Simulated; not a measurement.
# KRe3Pt2: a trial structure relaxed

The task: take a trial cell of KRe3Pt2 to zero force and stress.

Computed with an electronic-structure code (DFT PBE, scalar-relativistic, plane waves, PAW, unless a step's input says otherwise).

### Step 1. The starting structure

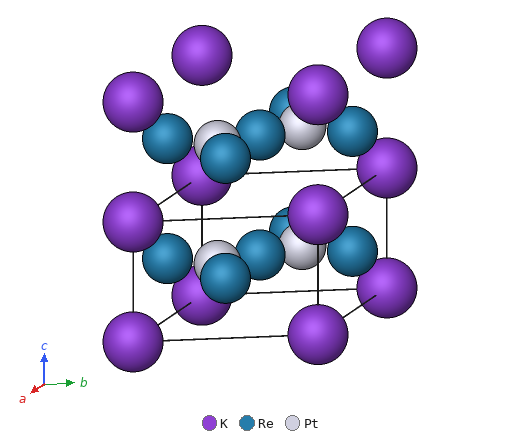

Start, viewed slightly off an axis; potassium purple, rhenium blue, platinum light grey. 1×1×2 cells are drawn. Atoms on the faces are drawn again on the opposite ones.

Structure file:

```xyz
6
Lattice="5.8809 0.0000 0.0000 -2.9405 5.0930 0.0000 0.0000 0.0000 3.9168" Properties=species:S:1:pos:R:3 pbc="T T T"
K     0.0000    0.0000    0.0000
Re    2.9405    0.0000    1.9584
Re   -1.4702    2.5465    1.9584
Re    1.4702    2.5465    1.9584
Pt    0.0000    3.3953    1.9584
Pt    2.9405    1.6977    1.9584
```

The cell is invented: random cell by space group and Wyckoff sites (P6/mmm, No. 191). Lengths come from tabulated atomic sizes and are only a guess.

### Step 2. Probe: one point on a coarse mesh

Input file input.yaml:

```yaml
crystal:
  lattice:
    - [5.88091312, 0.0, 0.0]
    - [-2.94045656, 5.09302016, 0.0]
    - [0.0, 0.0, 3.91680987]
  atoms:
    - { symbol: K, position: [0.0, 0.0, 0.0] }
    - { symbol: Re, position: [0.5, 0.0, 0.5] }
    - { symbol: Re, position: [0.0, 0.5, 0.5] }
    - { symbol: Re, position: [0.5, 0.5, 0.5] }
    - { symbol: Pt, position: [0.33333333, 0.66666667, 0.5] }
    - { symbol: Pt, position: [0.66666667, 0.33333333, 0.5] }
basis:
  ecutwfc: 420
kpoints:
  mp_grid: { grid: [3, 3, 4] }
hamiltonian:
  xc: pbe
scf:
  occupations: { method: gaussian, width: 0.1 }
  lower_state_search: "off"
output:
  forces: true
  stress: true
  eigenvalues: true
```

Started as:

```console
> dft run input.yaml --threads 1 --pin off --max-ram 2560MiB --backend cpu --events-out ev --progress --plain --runs-dir out
```

The program printed (excerpt; [...] marks lines left out):

```text
[...]
SCF converged after 9 iterations
Free energy (F): -59086.549823 eV
[...]
E sigma→0 (E₀):  -59086.531253 eV
Entropy (-TS):   -0.037141 eV (-6.190 meV/atom)
Fermi energy:    16.483813 eV
[...]
--- Forces (eV/Å), atoms counted from 1 ---
  atom   1  K      0.00000000     0.00000000     0.00000000
  atom   2  Re    -0.00000000    -0.00000000     0.00000000
  atom   3  Re    -0.00000000     0.00000000     0.00000000
  atom   4  Re     0.00000000     0.00000000     0.00000000
  atom   5  Pt     0.00000000     0.00000000     0.00000000
  atom   6  Pt     0.00000000    -0.00000000     0.00000000
[...]
--- Stress (GPa, compression-positive) ---
      479.034047       0.000000       0.000000
        0.000000     479.034047       0.000000
        0.000000       0.000000      -3.214963
  P = ⅓ Tr σ = 318.2844 GPa (3182.844 kbar)
--- Band table (eV; the first three rows and the last of 9) ---
[...]
```

It took 3.8 s on 1 thread of Intel Xeon at 2.80GHz (Skylake/Cascade Lake), shared host; peak memory 0.46 GiB.

The probe gives pressure 318.3 GPa, largest force 0.00 eV/Å, gap on this mesh none (metal). A guess like this is first relaxed loosely on the coarse mesh.

### Step 3. Rough relaxation on the coarse mesh

input.yaml, as its differences from that of step 2:

```diff
@@ -25 +25,6 @@
   eigenvalues: true
+relax:
+  adjacent_minimum: "off"
+  f_tol: 0.04
+  max_steps: 70
+  cell: { stress_tol: 0.4 }
```

Started as:

```console
> dft run input.yaml --threads 1 --pin off --max-ram 2560MiB --backend cpu --events-out ev --progress --plain --runs-dir out
```

The program printed:

```text
Warning: RAYON_NUM_THREADS=1 ignored (pool sized by the plan → 1); use --threads N
Engine: dft, x86_64-unknown-linux-gnu
Pseudopotentials: kind: paw
Pseudopotential: K, paw, valence charge 9, recommended cutoff 420 eV (normal), K.paw
Pseudopotential: Re, paw, valence charge 15, recommended cutoff 420 eV (normal), Re.paw
Pseudopotential: Pt, paw, valence charge 18, recommended cutoff 420 eV (normal), Pt.paw
Functional definition: PBE
  parameter kappa = 0.804
  parameter beta = 0.06672455060314922
  exchange = pbe_x(kappa = kappa, mu = beta*pi^2/3)
  correlation = pbe_c(beta = beta)
Crystal: 6 atoms, lattice volume = 117.315 Å³
Basis set: ecut = 420 eV, 2281 PW (Γ), exchange–correlation on 80×80×54 points (8 copies of the dense FFT grid, shifted against one another)
Bands: 54, of which v1, the nominal top of the filled ones, is band 45 counted from 1 (44 counted from 0)
Symmetry: 24 space group operations
Space group: P6/mmm (ITA 191), of the structure as read, at distance tolerance 4.9e-5 Å
k-points: 9 of 36
Non-local potential: K, projectors of the file, l = 0: 3, l = 1: 2, l = 2: 2
Non-local potential: Re, projectors of the file, l = 0: 3, l = 1: 2, l = 2: 2, l = 3: 1
Non-local potential: Pt, projectors of the file, l = 0: 3, l = 1: 2, l = 2: 2, l = 3: 1
PAW form: soft (Blöchl's): semilocal exchange-correlation on the pseudo side does not see the compensation charge
PAW one-centre angular grid: K, 110 points (default); XC on 64 Gauss nodes
PAW one-centre angular grid: Re, 590 points (default); XC on 64 Gauss nodes
PAW one-centre angular grid: Pt, 590 points (default); XC on 64 Gauss nodes
Initial density: superposition of atomic densities (neutral atoms: chi_scale 0, normalization atom), corrected by the library's trained network
Initial wavefunctions: pseudopotential atomic-orbital guess
Functional: x = pbe(κ = 0.804, μ = 0.2195149727645171), c = pbe(β = 0.06672455060314922)
SCF iter   1: F=—  HF=-59088.194214 eV  |F-HF|=—  |Δ(HF+E_count)|=         —  Δρ=7.12e-2  dr2=6.79e0  ethr=1.77e-3  ⟨swp⟩=5.8  Hψ=2081  notcnv=0  defer=1
preconditioner: auto → LDOS  [metal: Δε(μ)=0.072 eV  Ē_g=10.486 eV  σ=0.100 eV  W_gap=0.39  n_scr=32 (ndim 8)  ℏωp=23.8 eV  f_vac=0.053  D(μ)=2.63/eV (n_scr^D=8)  β→1.0]
SCF iter   2: F=—  HF=-59087.624719 eV  |F-HF|=—  |Δ(HF+E_count)|=   5.69e-1  Δρ=5.52e-2  dr2=4.53e0  ethr=1.77e-3  ⟨swp⟩=3.1  Hψ=1094  notcnv=0  defer=25
SCF iter   3: F=—  HF=-59086.531852 eV  |F-HF|=—  |Δ(HF+E_count)|=    1.09e0  Δρ=6.99e-3  dr2=3.83e-2  ethr=1.77e-3  ⟨swp⟩=2.9  Hψ=965  notcnv=0  defer=24
SCF iter   4: F=—  HF=-59086.548901 eV  |F-HF|=—  |Δ(HF+E_count)|=   1.70e-2  Δρ=1.78e-3  dr2=4.82e-3  ethr=4.26e-5  ⟨swp⟩=2.0  Hψ=753  notcnv=0  defer=24
SCF iter   5: F=—  HF=-59086.549772 eV  |F-HF|=—  |Δ(HF+E_count)|=   8.71e-4  Δρ=7.13e-4  dr2=7.61e-4  ethr=5.36e-6  ⟨swp⟩=2.0  Hψ=613  notcnv=0  defer=24
SCF iter   6: F=—  HF=-59086.549880 eV  |F-HF|=—  |Δ(HF+E_count)|=   1.08e-4  Δρ=1.27e-4  dr2=2.10e-5  ethr=8.46e-7  ⟨swp⟩=2.0  Hψ=679  notcnv=0  defer=24
SCF iter   7: F=—  HF=-59086.549823 eV  |F-HF|=—  |Δ(HF+E_count)|=   5.68e-5  Δρ=4.63e-5  dr2=2.89e-6  ethr=2.34e-8  ⟨swp⟩=2.1  Hψ=686  notcnv=0  defer=24
SCF iter   8: F=—  HF=-59086.549823 eV  |F-HF|=—  |Δ(HF+E_count)|=   3.11e-9  Δρ=1.38e-5  dr2=3.64e-7  ethr=3.21e-9  ⟨swp⟩=2.0  Hψ=639  notcnv=0  defer=24
SCF iter   9: F=-59086.549823 eV  HF=-59086.549823 eV  |F-HF|=1.14e-8  |Δ(HF+E_count)|=   2.53e-8  Δρ=5.19e-6  dr2=2.66e-8  ethr=1.11e-10  ⟨swp⟩=10.7  Hψ=2031  notcnv=0
SCF 1 converged in 9 iterations: F = -59086.549823 eV  dr2 = 2.66e-8
relax step   1: F+E_penalty+E_count = -59086.54982317 eV  Δ(F+E_penalty+E_count) = +0.000e0 eV  max|allowed force component| = 5.921e-16 eV/Å  Δτ_max = 0.0000 Å  P = +318.284 GPa  Ω = 117.315 Å³  (9 SCF iters, dr2 threshold 1.00e-7 eV, accepted)
[... from here on, the SCF cycles and remarks between the steps are left out ...]
relax step   2: F+E_penalty+E_count = -59115.17574505 eV  Δ(F+E_penalty+E_count) = -2.863e1 eV  max|allowed force component| = 5.736e-16 eV/Å  Δτ_max = 0.0000 Å  P = +208.934 GPa  Ω = 128.970 Å³  energy of the carried Pulay correction = -1.502e-2 eV  (7 SCF iters, dr2 threshold 6.00e-7 eV, accepted)
relax step   3: F+E_penalty+E_count = -59135.01063660 eV  Δ(F+E_penalty+E_count) = -1.983e1 eV  max|allowed force component| = 3.485e-16 eV/Å  Δτ_max = 0.0000 Å  P = +136.609 GPa  Ω = 140.760 Å³  energy of the carried Pulay correction = -2.888e-2 eV  (7 SCF iters, dr2 threshold 6.00e-7 eV, accepted)
relax step   4: F+E_penalty+E_count = -59148.68597106 eV  Δ(F+E_penalty+E_count) = -1.368e1 eV  max|allowed force component| = 4.626e-17 eV/Å  Δτ_max = 0.0000 Å  P = +86.005 GPa  Ω = 152.998 Å³  energy of the carried Pulay correction = -4.204e-2 eV  (8 SCF iters, dr2 threshold 6.00e-7 eV, accepted)
relax step   5: F+E_penalty+E_count = -59157.69928928 eV  Δ(F+E_penalty+E_count) = -9.013e0 eV  max|allowed force component| = 1.735e-17 eV/Å  Δτ_max = 0.0000 Å  P = +50.445 GPa  Ω = 165.244 Å³  energy of the carried Pulay correction = -5.413e-2 eV  (8 SCF iters, dr2 threshold 6.00e-7 eV, accepted)
relax step   6: F+E_penalty+E_count = -59163.16251454 eV  Δ(F+E_penalty+E_count) = -5.463e0 eV  max|allowed force component| = 1.110e-16 eV/Å  Δτ_max = 0.0000 Å  P = +24.959 GPa  Ω = 175.028 Å³  energy of the carried Pulay correction = -6.321e-2 eV  (8 SCF iters, dr2 threshold 6.00e-7 eV, accepted)
relax step   7: F+E_penalty+E_count = -59166.18930816 eV  Δ(F+E_penalty+E_count) = -3.027e0 eV  max|allowed force component| = 6.322e-17 eV/Å  Δτ_max = 0.0000 Å  P = +7.306 GPa  Ω = 177.159 Å³  energy of the carried Pulay correction = -6.545e-2 eV  (8 SCF iters, dr2 threshold 6.00e-7 eV, accepted)
relax step   8: F+E_penalty+E_count = -59167.60409261 eV  Δ(F+E_penalty+E_count) = -1.415e0 eV  max|allowed force component| = 7.710e-17 eV/Å  Δτ_max = 0.0000 Å  P = -0.113 GPa  Ω = 172.527 Å³  energy of the carried Pulay correction = -6.172e-2 eV  (8 SCF iters, dr2 threshold 6.00e-7 eV, accepted)
relax step   9: F+E_penalty+E_count = -59168.87062531 eV  Δ(F+E_penalty+E_count) = -1.267e0 eV  max|allowed force component| = 3.469e-17 eV/Å  Δτ_max = 0.0000 Å  P = -2.989 GPa  Ω = 165.016 Å³  energy of the carried Pulay correction = -5.516e-2 eV  (8 SCF iters, dr2 threshold 6.00e-7 eV, accepted)
relax step  10: F+E_penalty+E_count = -59170.24325237 eV  Δ(F+E_penalty+E_count) = -1.373e0 eV  max|allowed force component| = 7.517e-17 eV/Å  Δτ_max = 0.0000 Å  P = -4.228 GPa  Ω = 156.595 Å³  energy of the carried Pulay correction = -4.733e-2 eV  (7 SCF iters, dr2 threshold 6.00e-7 eV, accepted)
relax step  11: F+E_penalty+E_count = -59171.54329098 eV  Δ(F+E_penalty+E_count) = -1.300e0 eV  max|allowed force component| = 3.161e-17 eV/Å  Δτ_max = 0.0000 Å  P = -2.727 GPa  Ω = 147.758 Å³  energy of the carried Pulay correction = -3.856e-2 eV  (7 SCF iters, dr2 threshold 6.00e-7 eV, accepted)
relax step  12: F+E_penalty+E_count = -59172.03234695 eV  Δ(F+E_penalty+E_count) = -4.891e-1 eV  max|allowed force component| = 1.365e-16 eV/Å  Δτ_max = 0.0000 Å  P = +3.388 GPa  Ω = 138.954 Å³  energy of the carried Pulay correction = -2.920e-2 eV  (7 SCF iters, dr2 threshold 6.00e-7 eV, accepted)
relax step  13: F+E_penalty+E_count = -59172.05837640 eV  Δ(F+E_penalty+E_count) = -2.603e-2 eV  max|allowed force component| = 1.380e-16 eV/Å  Δτ_max = 0.0000 Å  P = -0.477 GPa  Ω = 141.193 Å³  energy of the carried Pulay correction = -3.168e-2 eV  (6 SCF iters, dr2 threshold 6.00e-7 eV, accepted)
relax step  14: F+E_penalty+E_count = -59172.05935542 eV  Δ(F+E_penalty+E_count) = -9.790e-4 eV  max|allowed force component| = 1.696e-16 eV/Å  Δτ_max = 0.0000 Å  P = -0.053 GPa  Ω = 141.137 Å³  energy of the carried Pulay correction = -3.161e-2 eV  (4 SCF iters, dr2 threshold 6.00e-7 eV, accepted)
relax step  15: F+E_penalty+E_count = -59175.17868660 eV  Δ(F+E_penalty+E_count) = -3.119e0 eV  max|allowed force component| = 1.665e-16 eV/Å  Δτ_max = 0.0000 Å  P = +23.241 GPa  Ω = 141.137 Å³  stress off target by 3.42e1 GPa  SCF on the basis re-selected at this cell (its energy is not comparable with the rows above)  (9 SCF iters)
relax step  16: F+E_penalty+E_count = -59176.80319342 eV  Δ(F+E_penalty+E_count) = -1.625e0 eV  max|allowed force component| = 5.782e-17 eV/Å  Δτ_max = 0.0000 Å  P = +10.004 GPa  Ω = 151.406 Å³  energy of the carried Pulay correction = -5.942e-3 eV  (8 SCF iters, dr2 threshold 6.00e-7 eV, accepted)
relax step  17: F+E_penalty+E_count = -59177.55939168 eV  Δ(F+E_penalty+E_count) = -7.562e-1 eV  max|allowed force component| = 6.476e-17 eV/Å  Δτ_max = 0.0000 Å  P = +2.829 GPa  Ω = 159.789 Å³  energy of the carried Pulay correction = -1.260e-2 eV  (7 SCF iters, dr2 threshold 6.00e-7 eV, accepted)
relax step  18: F+E_penalty+E_count = -59177.62314033 eV  Δ(F+E_penalty+E_count) = -6.375e-2 eV  max|allowed force component| = 6.361e-17 eV/Å  Δτ_max = 0.0000 Å  P = +0.877 GPa  Ω = 163.173 Å³  energy of the carried Pulay correction = -1.582e-2 eV  (7 SCF iters, dr2 threshold 6.00e-7 eV, accepted)
relax step  19: F+E_penalty+E_count = -59177.62644359 eV  Δ(F+E_penalty+E_count) = -3.303e-3 eV  max|allowed force component| = 2.506e-17 eV/Å  Δτ_max = 0.0000 Å  P = +0.367 GPa  Ω = 163.795 Å³  energy of the carried Pulay correction = -1.644e-2 eV  (6 SCF iters, dr2 threshold 6.00e-7 eV, accepted)
relax step  20: F+E_penalty+E_count = -59177.62675822 eV  Δ(F+E_penalty+E_count) = -3.146e-4 eV  max|allowed force component| = 3.855e-17 eV/Å  Δτ_max = 0.0000 Å  P = +0.007 GPa  Ω = 164.258 Å³  energy of the carried Pulay correction = -1.691e-2 eV  (5 SCF iters, dr2 threshold 6.00e-7 eV, accepted)
relax step  21: F+E_penalty+E_count = -59177.64211432 eV  Δ(F+E_penalty+E_count) = -1.536e-2 eV  max|allowed force component| = 3.469e-17 eV/Å  Δτ_max = 0.0000 Å  P = +0.018 GPa  Ω = 164.258 Å³  stress off target by 7.31e-2 GPa  SCF on the basis re-selected at this cell (its energy is not comparable with the rows above)  (6 SCF iters)
basis re-selected at this cell: Δ(F+E_penalty+E_count) = -1.536e-2 eV, ΔP = +0.011 GPa vs the last step (what re-selecting the basis moved, of the pressure what is left beyond the Pulay correction that the steps carried, after the strain that the cell walked since its last selection, with what the two solves' SCF thresholds leave and, on support functions, any second-order correction that the steps lacked; it is no measure of the basis error at this ecutwfc). The dense FFT grid was sized anew with the basis: this SCF ran on 60×60×18 points, the steps before it on 54×54×18, so part of this shift can come from that change (see relax.cell in the input reference). This SCF's stress stands 7.31e-2 GPa from its target on what of the cell is left free (relax.cell.stress_tol is 4.00e-1 GPa) and its largest allowed force component is 3.47e-17 eV/Å (relax.f_tol is 4.00e-2 eV/Å): within both
SCF converged after 6 iterations
Free energy (F): -59177.642114 eV
Harris-Foulkes:  -59177.642114 eV  (|F-HF|=6.55e-11)
Internal energy: -59177.580942 eV  (E = F + TS)
E sigma→0 (E₀):  -59177.611528 eV
Entropy (-TS):   -0.061173 eV (-10.195 meV/atom)
Fermi energy:    10.445657 eV
--- Per-component energies (eV) ---
  E_band       = -1604.983486
  E_kinetic    = 3135.238393
  E_local      = -13797.474760  (includes V_loc(G=0)·N_el)
  E_nonlocal   = 567.347497
  E_hartree    = 5599.124419
  E_xc         = -1858.154691
  E_vxc        = -1666.138129  (∫ρ·V_xc dr)
  E_paw        = -45670.132121  (= ΣΔE_a)
  E_vpaw       = -1042.204889  (= ΣTr[D̂ρ^β])
  E_aug_tail   = 0.000164  (compensation charges beyond the density's cutoff)
  E_ewald      = -7153.529842
  E_smearing   = -0.061173  (= −TS)
  E_closure    = -0.000000  (closes the sum)
  Σ components = -59177.642114   (vs F -59177.642114, Δ=0.00e0)
--- Forces (eV/Å), atoms counted from 1 ---
  atom   1  K      0.00000000     0.00000000     0.00000000
  atom   2  Re     0.00000000     0.00000000     0.00000000
  atom   3  Re     0.00000000     0.00000000     0.00000000
  atom   4  Re    -0.00000000    -0.00000000     0.00000000
  atom   5  Pt    -0.00000000    -0.00000000    -0.00000000
  atom   6  Pt    -0.00000000     0.00000000     0.00000000
  max |Σ_I F_I| component: 9.25e-18 eV/Å
--- Stress (GPa, compression-positive) ---
        0.063892      -0.000000       0.000000
       -0.000000       0.063892      -0.000000
        0.000000      -0.000000      -0.073138
  P = ⅓ Tr σ = 0.0182 GPa (0.182 kbar)
--- Band table (eV; the first three rows and the last of 9) ---
  k-point 0: bands = ["-88.5232", "-88.5231", "-69.1884", "-69.1884", "-69.1878", "-42.8401", "-42.8401", "-42.8263", "-42.8263", "-42.3650", "-42.3649", "-31.4251", "-31.3873", "-31.3873", "-30.9821", "-30.9821", "-30.9807", "-30.2692", "-30.2692", "-30.2685", "-22.7180", "-5.8952", "-5.8952", "-4.2428", "2.7777", "3.8835", "4.4258", "4.6686", "4.6686", "5.9998", "5.9998", "6.4446", "6.4446", "6.5572", "6.7572", "7.8954", "7.8954", "8.5092", "8.5092", "8.5769", "8.9209", "8.9209", "9.7420", "9.7420", "9.8790", "10.4417", "10.4417", "12.5432", "12.7641", "12.7641", "12.8360", "13.2099", "13.2099", "13.2871"]
[... 3 lines left out ...]
--- Relaxed structure (19 steps of the walk, 19 accepted, 2 SCFs on fresh bases) ---
  F+E_penalty+E_count = -59177.64211432 eV   max|allowed force component| = 3.469e-17 eV/Å   (the final SCF, on the basis selected at the relaxed cell)
  cell:  # Å, volume = 164.2580 Å³
    - [8.562014334353938, 1.1664742639612594e-33, 0.0]
    - [-4.281007167176969, 7.414921921117022, 0.0]
    - [0.0, 0.0, 2.5872826497506924]
  atoms:
    - { symbol: K, position: [-3.7985911781781364e-34, -5.6872395513789405e-34, 0.0] }
    - { symbol: Re, position: [0.5, 5.347699799655258e-35, 0.5] }
    - { symbol: Re, position: [-2.7755575615628914e-17, 0.49999999999999994, 0.5] }
    - { symbol: Re, position: [0.5, 0.49999999999999994, 0.5] }
    - { symbol: Pt, position: [0.33333333333333326, 0.6666666666666665, 0.5] }
    - { symbol: Pt, position: [0.6666666666666666, 0.33333333333333326, 0.5] }
```

Wall time 83 s (1 thread of Intel Xeon at 2.80GHz (Skylake/Cascade Lake), shared host); peak memory 0.52 GiB.

Step by step:

| step | energy from step 1 (eV/cell) | largest force component (eV/Å) | pressure (GPa) | volume (Å³) |
| --- | --- | --- | --- | --- |
| 1 | 0.0000 | 0.0000 | 318.28 | 117.31 |
| 2 | -28.6259 | 0.0000 | 208.93 | 128.97 |
| 3 | -48.4608 | 0.0000 | 136.61 | 140.76 |
| 4 | -62.1361 | 0.0000 | 86.00 | 153.00 |
| 5 | -71.1495 | 0.0000 | 50.44 | 165.24 |
| 6 | -76.6127 | 0.0000 | 24.96 | 175.03 |
| 7 | -79.6395 | 0.0000 | 7.31 | 177.16 |
| 8 | -81.0543 | 0.0000 | -0.11 | 172.53 |
| 9 | -82.3208 | 0.0000 | -2.99 | 165.02 |
| 10 | -83.6934 | 0.0000 | -4.23 | 156.60 |
| 11 | -84.9935 | 0.0000 | -2.73 | 147.76 |
| 12 | -85.4825 | 0.0000 | 3.39 | 138.95 |
| 13 | -85.5086 | 0.0000 | -0.48 | 141.19 |
| 14 | -85.5095 | 0.0000 | -0.05 | 141.14 |
| 15 | -88.6289 | 0.0000 | 23.24 | 141.14 |
| 16 | -90.2534 | 0.0000 | 10.00 | 151.41 |
| 17 | -91.0096 | 0.0000 | 2.83 | 159.79 |
| 18 | -91.0733 | 0.0000 | 0.88 | 163.17 |
| 19 | -91.0766 | 0.0000 | 0.37 | 163.79 |
| 20 | -91.0769 | 0.0000 | 0.01 | 164.26 |
| 21 | -91.0923 | 0.0000 | 0.02 | 164.26 |

Step 1 is the start. Steps 15, 21 each repeat the geometry before them on a plane-wave basis chosen anew, so the energy can jump there without any move.

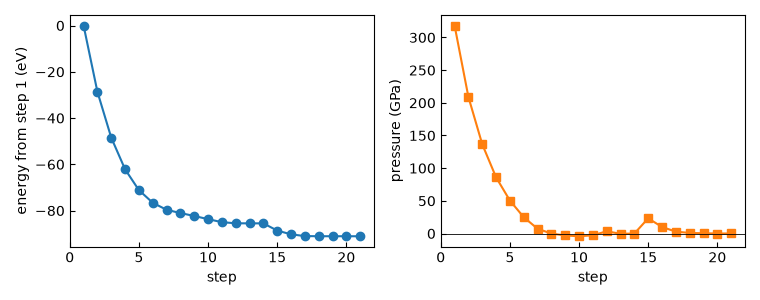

Energy and pressure along the relaxation.

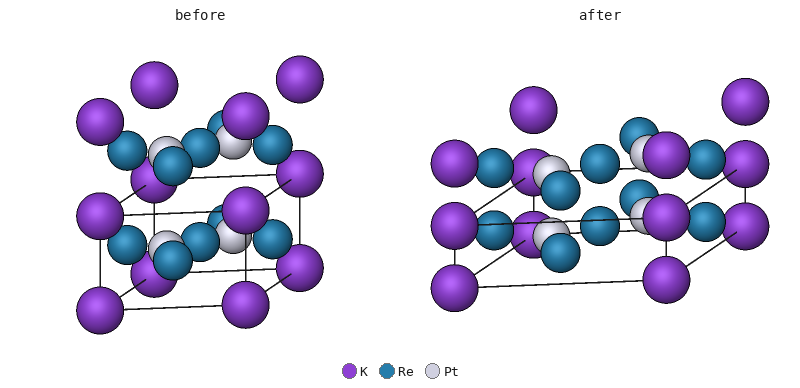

Before and after, at one scale.

|  | before | after | change |
| --- | --- | --- | --- |
| a (Å) | 5.881 | 8.562 | +45.6 % |
| b (Å) | 5.881 | 8.562 | +45.6 % |
| c (Å) | 3.917 | 2.587 | -33.9 % |
| volume (Å³/atom) | 19.55 | 27.38 | +40.0 % |
| shortest distance (Å) | 1.698 | 2.472 | +45.6 % |
| space group (0.01 Å) | P6/mmm | P6/mmm | same |

The run keeps the 24 symmetry operations of the start, so it could not have lowered the symmetry.

### Step 4. Another rough relaxation

The end of the coarse run is made exact in the group found at a tolerance of 0.06 Å and reduced to its primitive cell.

Input file input.yaml:

```yaml
crystal:
  lattice:
    - [8.5620143344, 0.0, 0.0]
    - [-4.2810071672, 7.4149219211, 0.0]
    - [0.0, 0.0, 2.5872826498]
  atoms:
    - { symbol: K, position: [0.0, 0.0, 0.0] }
    - { symbol: Re, position: [0.5, 0.0, 0.5] }
    - { symbol: Re, position: [0.0, 0.5, 0.5] }
    - { symbol: Re, position: [0.5, 0.5, 0.5] }
    - { symbol: Pt, position: [0.3333333333, 0.6666666667, 0.5] }
    - { symbol: Pt, position: [0.6666666667, 0.3333333333, 0.5] }
basis:
  ecutwfc: 420
kpoints:
  mp_grid: { grid: [3, 3, 6] }
hamiltonian:
  xc: pbe
scf:
  occupations: { method: gaussian, width: 0.1 }
  lower_state_search: "off"
output:
  forces: true
  stress: true
  eigenvalues: true
relax:
  adjacent_minimum: "off"
  f_tol: 0.04
  max_steps: 70
  cell: { stress_tol: 0.4 }
```

Started as:

```console
> dft run input.yaml --threads 1 --pin off --max-ram 2560MiB --backend cpu --events-out ev --progress --plain --runs-dir out
```

The program printed (excerpt; [...] marks lines left out):

```text
[...]
relax step   5: F+E_penalty+E_count = -59178.06497713 eV  Δ(F+E_penalty+E_count) = +9.678e-4 eV  max|allowed force component| = 1.850e-17 eV/Å  Δτ_max = 0.0000 Å  P = +0.038 GPa  Ω = 161.846 Å³  stress off target by 5.96e-2 GPa  SCF on the basis re-selected at this cell (its energy is not [...]
SCF converged after 4 iterations
Free energy (F): -59178.064977 eV
[...]
E sigma→0 (E₀):  -59178.043639 eV
[...]
    - [-4.307078625809393, 7.460079012095812, 0.0]
    - [0.0, 0.0, 2.5185276580277915]
  atoms:
    - { symbol: K, position: [-4.483516369201191e-35, -7.467440182122155e-35, 0.0] }
    - { symbol: Re, position: [0.5, 1.4610209051978126e-34, 0.5] }
    - { symbol: Re, position: [0.0, 0.5, 0.5] }
    - { symbol: Re, position: [0.5, 0.5, 0.5] }
    - { symbol: Pt, position: [0.3333333333333333, 0.6666666666666667, 0.5] }
    - { symbol: Pt, position: [0.6666666666666667, 0.3333333333333333, 0.5] }
```

It took 30 s on 1 thread of Intel Xeon at 2.80GHz (Skylake/Cascade Lake), shared host; peak memory 0.53 GiB.

[end of part 1 of 2]
